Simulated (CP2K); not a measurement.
# CH2N2 (cyanamide): Pade/SZV-MOLOPT-SR-GTH (core potential)

Aim: the energy change on altering one bond length of CH2N2 (cyanamide) at Pade/SZV-MOLOPT-SR-GTH (core potential), from 2 runs. 

The calculation is run with CP2K 2026.2.

1 further run of the same task is left out (set aside as unsound or not needed).

### Step 1. Starting point

CH2N2 has 5 atoms, charge 0, and is taken as a singlet. As SMILES, `N#CN`. The coordinates come from a PBE0-D4/def2-TZVP relaxation.

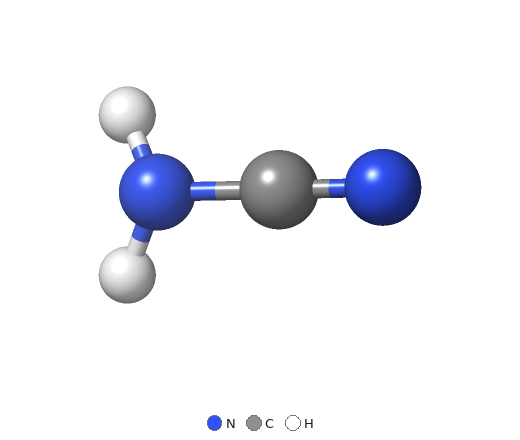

The structure, seen from a chosen angle (nitrogen blue, carbon grey, hydrogen white).

### Step 2. The energy at Pade/SZV-MOLOPT-SR-GTH (core potential)

Input file qs.inp:

```
&GLOBAL
  PROJECT qs
  RUN_TYPE ENERGY
  PRINT_LEVEL MEDIUM
&END GLOBAL

&FORCE_EVAL
  METHOD QUICKSTEP
  &DFT
    BASIS_SET_FILE_NAME BASIS_MOLOPT
    POTENTIAL_FILE_NAME GTH_POTENTIALS
    # Quickstep
    &QS
      METHOD GPW
      EPS_DEFAULT 1.0E-10
    &END QS
    &MGRID
      CUTOFF 400
      REL_CUTOFF 50
      NGRIDS 4
    &END MGRID
    # no periodic images
    &POISSON
      PERIODIC NONE
      POISSON_SOLVER MULTIPOLE
    &END POISSON
    # SCF settings
    &SCF
      SCF_GUESS ATOMIC
      EPS_SCF 1.0E-06
      MAX_SCF 30
      &OT
        MINIMIZER DIIS
        PRECONDITIONER FULL_ALL
      &END OT
      &OUTER_SCF
        EPS_SCF 1.0E-06
        MAX_SCF 8
      &END OUTER_SCF
    &END SCF
    # exchange and correlation
    &XC
      &XC_FUNCTIONAL PADE
      &END XC_FUNCTIONAL
    &END XC
    # extra output
    &PRINT
      &MOMENTS
        PERIODIC F
        REFERENCE COM
        MAX_MOMENT 1
      &END MOMENTS
      &MO_CUBES
        NLUMO 1
        NHOMO -1
        WRITE_CUBE F
      &END MO_CUBES
      &HIRSHFELD OFF
      &END HIRSHFELD
    &END PRINT
  &END DFT
  # atoms, cell and kinds
  &SUBSYS
    &CELL
      ABC 8.3 9.5 9.3
      PERIODIC NONE
    &END CELL
    &COORD
      N      0.447810    -1.270520     1.345510
      C      0.216740    -0.523780     0.496350
      N     -0.007960     0.313840    -0.518670
      H     -0.900000     0.205110    -0.976640
      H      0.243420     1.275350    -0.346570
    &END COORD
    &TOPOLOGY
      &CENTER_COORDINATES
      &END CENTER_COORDINATES
    &END TOPOLOGY
    &KIND N
      BASIS_SET SZV-MOLOPT-SR-GTH-q5
      POTENTIAL GTH-PADE-q5
    &END KIND
    &KIND C
      BASIS_SET SZV-MOLOPT-SR-GTH-q4
      POTENTIAL GTH-PADE-q4
    &END KIND
    &KIND H
      BASIS_SET SZV-MOLOPT-SR-GTH-q1
      POTENTIAL GTH-PADE-q1
    &END KIND
  &END SUBSYS
&END FORCE_EVAL
```

Run with:

```console
OMP_NUM_THREADS=1 cp2k.psmp -i qs.inp -o qs.out
```

Output:

```text
CP2K| version string:                                       CP2K version 2026.2
[...]
 GLOBAL| Method name                                                        CP2K
[...]
 GLOBAL| Run type                                                         ENERGY
[...]
 DFT| Spin restricted Kohn-Sham (RKS) calculation                            RKS
 DFT| Multiplicity                                                             1
[...]
 DFT| Charge                                                                   0
[...]
 FUNCTIONAL| PADE:
 QS| Method:                                                                 GPW
[...]
 QS| Density cutoff [a.u.]:                                                200.0
[...]
 QS| Relative density cutoff [a.u.]:                                        25.0
[...]
                             - Atoms:                                          5
[...]
                             - Spherical basis functions:                     14
[...]
 Number of electrons:                                                         16
[...]
     1 OT DIIS     0.15E+00    0.2     0.59272121       -25.5438800110 -2.55E+01
[...]
    11 OT DIIS     0.15E+00    0.3     0.00000016       -26.5363581659 -1.32E-11
  *** SCF run converged in    11 steps ***
[...]
  Overlap energy of the core charge distribution:               0.00001411385489
  Self energy of the core charge distribution:                -64.53502472446692
  Core Hamiltonian energy:                                     19.69214732633315
  Hartree energy:                                              25.62480159704727
  Exchange-correlation energy:                                 -7.31829647862681
  Total energy:                                               -26.53635816585842
[...]
                     Mulliken Population Analysis
 #  Atom  Element  Kind  Atomic population                           Net charge
       1     N        1          5.271462                             -0.271462
       2     C        2          3.798047                              0.201953
       3     N        1          5.550906                             -0.550906
       4     H        3          0.689799                              0.310201
       5     H        3          0.689786                              0.310214
 # Total charge                             16.000000                 -0.000000
[...]
  Dipole moment [Debye]
    X= -0.1708088E+01 Y=  0.3207532E+01 Z= -0.2348518E+01  Total=      4.3268193
[...]
 HOMO - LUMO gap [eV] :    6.863022
 ENERGY| Total FORCE_EVAL ( QS ) energy [hartree]            -26.536358165858417
[...]
```

Wall time 11 s (1 thread of Arm Neoverse V2, shared host); peak memory 0.59 GiB.

### Step 3. The distorted shape

Input file calc.inp:

```
&GLOBAL
   PROJECT calc
   RUN_TYPE ENERGY
   PRINT_LEVEL MEDIUM
&END GLOBAL
&FORCE_EVAL
   METHOD Quickstep
   &DFT
      BASIS_SET_FILE_NAME BASIS_MOLOPT
      POTENTIAL_FILE_NAME GTH_POTENTIALS
      ! Quickstep
      &QS
         METHOD GPW
         EPS_DEFAULT 1.0E-10
      &END QS
      ! real-space grids
      &MGRID
         CUTOFF 400
         REL_CUTOFF 50
         NGRIDS 4
      &END MGRID
      ! no periodic images
      &POISSON
         PERIODIC NONE
         POISSON_SOLVER MULTIPOLE
      &END POISSON
      ! SCF settings
      &SCF
         SCF_GUESS ATOMIC
         EPS_SCF 1.0E-06
         MAX_SCF 100
         ADDED_MOS 3
         &DIAGONALIZATION
            ALGORITHM STANDARD
         &END DIAGONALIZATION
         &MIXING
            METHOD BROYDEN_MIXING
            ALPHA 0.2
            NBUFFER 4
         &END MIXING
      &END SCF
      ! functional
      &XC
         &XC_FUNCTIONAL PADE
         &END XC_FUNCTIONAL
      &END XC
      ! extra output
      &PRINT
         &MOMENTS
            PERIODIC F
            REFERENCE COM
            MAX_MOMENT 1
         &END MOMENTS
         &MO ON
            ENERGIES T
            OCCUPATION_NUMBERS T
            NDIGITS 6
            &EACH
               QS_SCF 0
            &END EACH
            ADD_LAST NUMERIC
         &END MO
         &HIRSHFELD OFF
         &END HIRSHFELD
      &END PRINT
   &END DFT
   ! atoms, cell and kinds
   &SUBSYS
      ! vacuum box
      &CELL
         ABC 8.4 9.8 9.6
         PERIODIC NONE
      &END CELL
      &COORD
         N      0.515226    -1.521827     1.650041
         C      0.284156    -0.775087     0.800881
         N     -0.007960     0.313840    -0.518670
         H     -0.900000     0.205110    -0.976640
         H      0.243420     1.275350    -0.346570
      &END COORD
      &TOPOLOGY
         &CENTER_COORDINATES
         &END CENTER_COORDINATES
      &END TOPOLOGY
      &KIND N
         BASIS_SET SZV-MOLOPT-SR-GTH-q5
         POTENTIAL GTH-PADE-q5
      &END KIND
      &KIND C
         BASIS_SET SZV-MOLOPT-SR-GTH-q4
         POTENTIAL GTH-PADE-q4
      &END KIND
      &KIND H
         BASIS_SET SZV-MOLOPT-SR-GTH-q1
         POTENTIAL GTH-PADE-q1
      &END KIND
   &END SUBSYS
&END FORCE_EVAL
```

Run with:

```console
OMP_NUM_THREADS=1 cp2k.psmp -i calc.inp > calc.out 2>&1
```

Output:

```text
CP2K| version string:                                       CP2K version 2026.2
[...]
 GLOBAL| Method name                                                        CP2K
[...]
 GLOBAL| Run type                                                         ENERGY
[...]
 DFT| Spin restricted Kohn-Sham (RKS) calculation                            RKS
 DFT| Multiplicity                                                             1
[...]
 DFT| Charge                                                                   0
[...]
 FUNCTIONAL| PADE:
 QS| Method:                                                                 GPW
[...]
 QS| Density cutoff [a.u.]:                                                200.0
[...]
 QS| Relative density cutoff [a.u.]:                                        25.0
[...]
                             - Atoms:                                          5
[...]
                             - Spherical basis functions:                     14
[...]
 Number of electrons:                                                         16
[...]
     1 NoMix/Diag. 0.20E+00    0.2     1.44514547       -25.9059012094 -2.59E+01
[...]
    25 Broy./Diag. 0.20E+00    0.4     0.00000083       -26.4700577087 -2.17E-06
  *** SCF run converged in    25 steps ***
[...]
  Overlap energy of the core charge distribution:               0.00001390951599
  Self energy of the core charge distribution:                -64.53502472446692
  Core Hamiltonian energy:                                     19.33419784854931
  Hartree energy:                                              25.91469103355399
  Exchange-correlation energy:                                 -7.18393577585717
  Total energy:                                               -26.47005770870479
[...]
                     Mulliken Population Analysis
 #  Atom  Element  Kind  Atomic population                           Net charge
       1     N        1          5.247390                             -0.247390
       2     C        2          3.786135                              0.213865
       3     N        1          5.537321                             -0.537321
       4     H        3          0.714555                              0.285445
       5     H        3          0.714598                              0.285402
 # Total charge                             16.000000                  0.000000
[...]
  Dipole moment [Debye]
    X= -0.1614490E+01 Y=  0.2835441E+01 Z= -0.1886514E+01  Total=      3.7689841
 ENERGY| Total FORCE_EVAL ( QS ) energy [hartree]            -26.470057708704790
[...]
```

It took 10 s on 1 thread of Arm Neoverse V2, shared host; peak memory 0.92 GiB.

### Step 4. What came out

Level: Pade/SZV-MOLOPT-SR-GTH (core potential).

| quantity | value |
| --- | --- |
| first shape: total energy | -26.53636 Eh |
| first shape: dipole moment | 4.33 D |
| first shape: HOMO energy | -6.05 eV |
| first shape: LUMO energy | 0.81 eV |
| first shape: HOMO–LUMO gap | 6.86 eV |
| distorted shape: total energy | -26.47006 Eh |
| distorted shape: dipole moment | 3.77 D |
| distorted shape: HOMO energy | -5.49 eV |
| distorted shape: LUMO energy | -0.05 eV |
| distorted shape: HOMO–LUMO gap | 5.44 eV |
| energy change with the C2–N3 bond stretched from 1.335 to 1.736 Å | 1.804 eV |

In words: With the C2–N3 bond stretched from 1.335 to 1.736 Å the energy rises by 1.80 eV (174 kJ/mol). The first shape isn't relaxed at this level, so the change isn't measured from a minimum. The minimal basis adds a large error of its own.
